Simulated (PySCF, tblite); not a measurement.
# C4H13BN2: geometry, infrared bands and NMR shifts

What infrared bands and NMR shifts should C4H13BN2 (`CC[C@H](C)NBN`) show?

Computed with tblite 0.8.0 and PySCF 2.14.0, with density-fitted response routines of our own, on a single molecule in the gas phase. Atoms are numbered from 0 throughout.

**1. The molecule as given**

20 atoms, charge 0, multiplicity 1; geometry from: force field or distance geometry start.

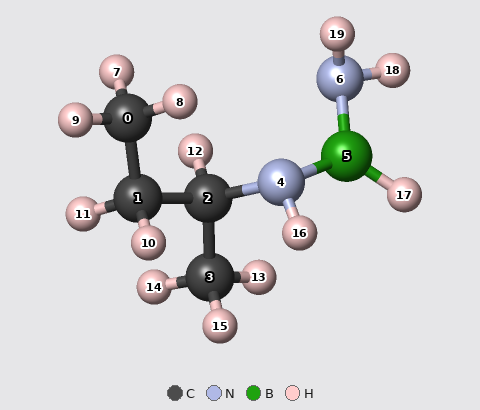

As it starts; carbon dark grey, nitrogen light blue, boron green, hydrogen pink, atoms numbered.

**2. Geometry optimisation with GFN2-xTB**

What the job is given:

```
{"job": {"kind": "relax", "xc": "GFN2-xTB", "basis": "xTB"}, "charge": 0, "multiplicity": 1}
C     -2.029400     0.895000     0.938000
C     -1.707500    -0.138700    -0.138500
C     -0.193900    -0.150400    -0.475500
C      0.053900    -1.088100    -1.673200
N      0.577100    -0.542000     0.716700
B      2.050200    -0.149300     0.585000
N      2.456500     1.321800     0.523500
H     -1.739500     1.917300     0.598800
H     -1.506600     0.663600     1.890100
H     -3.135600     0.889800     1.137100
H     -2.012600    -1.150300     0.232900
H     -2.301600     0.086500    -1.037200
H      0.060600     0.888400    -0.790100
H      1.132300    -1.082300    -1.949800
H     -0.537500    -0.763000    -2.547100
H     -0.236900    -2.135500    -1.392800
H      0.526400    -1.574200     0.841300
H      2.887000    -0.994000     0.588300
H      3.499100     1.358700     0.518800
H      2.152800     1.757200     1.430800
```

Started as:

```sh
$ OMP_NUM_THREADS=1 python probes_run.py task.json out
```

This one command runs all jobs of the session in turn.

**Question.** This job is followed by: GFN2-xTB harmonic vibrations, gas phase; GIAO PBE0/pcSseg-1 NMR shielding, non-relativistic, gas phase. Predict these results of the whole session: strongest single infrared mode (GFN2-xTB); zero-point energy (GFN2-xTB); 13C shifts against TMS (PBE0/pcSseg-1); 1H shifts against TMS (PBE0/pcSseg-1, means over atoms taken as alike); 15N shifts against NH3 (PBE0/pcSseg-1); 11B shifts against BF3·OEt2 (PBE0/pcSseg-1); surface potential, least and greatest.

As calculated:

```
                                                              quantity                                               value
                             strongest single infrared mode (GFN2-xTB)                               1448 cm⁻¹, 347 km/mol
                                          zero-point energy (GFN2-xTB)                                      110.6 kcal/mol
                                13C shifts against TMS (PBE0/pcSseg-1)                          50.7, 36.9, 28.8, 13.8 ppm
1H shifts against TMS (PBE0/pcSseg-1, means over atoms taken as alike)  4.07, 2.58, 2.39, 1.78, 1.53, 1.14, 1.10, 0.81 ppm
                                15N shifts against NH3 (PBE0/pcSseg-1)                                     108.7, 65.9 ppm
                           11B shifts against BF3·OEt2 (PBE0/pcSseg-1)                                            21.4 ppm
                                 surface potential, least and greatest                                  -0.91 V and 1.38 V
```

What this shows: Over 109 steps the energy fell by 1.334 eV; of the close pairs, N4–B5 changed most, 1.530 to 1.403 Å. No mode is imaginary among the 54: a minimum at this level. The strongest single mode, at 1448 cm⁻¹, is carried by N4, B5, H16. GFN2-xTB is a fitted tight-binding method: band positions and strengths are rough. Its intensities can rank the bands wrongly. At PBE0/pcSseg-1: The widest tensor belongs to N6: span 93 ppm, with a paramagnetic part of -117 ppm.

Wall-clock with 20 atoms in the input: PBE0/pcSseg-1 NMR shielding in PySCF, 34 s, on one thread of Arm Neoverse V2. The hosts were shared with other jobs.
